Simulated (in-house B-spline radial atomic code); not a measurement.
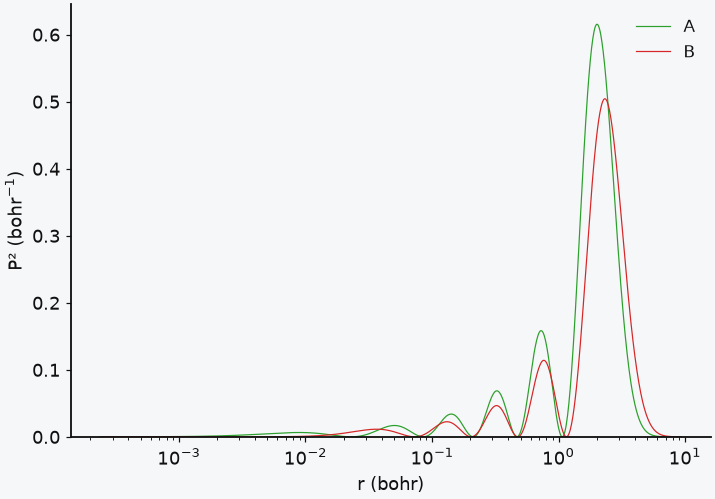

System: the Po⁺ ion, configuration [Xe] 4f14 5d10 6s2 6p3 (high spin). All numbers are computed, not measured: non-relativistic PBE, spin-polarised, spherical fractional occupations, point nucleus, basis-set limit (an in-house B-spline radial code).

The plot shows the radial probability densities P² of 6s up and 6p up.

### Which curve belongs to which orbital?

A is 6s up; B is 6p up. 6s up: outer maximum at 2.01 bohr, ⟨r⟩ = 2.27 bohr, 5 nodes, eigenvalue −21.7 eV; 6p up: outer maximum at 2.32 bohr, ⟨r⟩ = 2.67 bohr, 4 nodes, eigenvalue −13.8 eV.

The run behind this took 0.31 s (wall time) on one thread (processor not recorded).
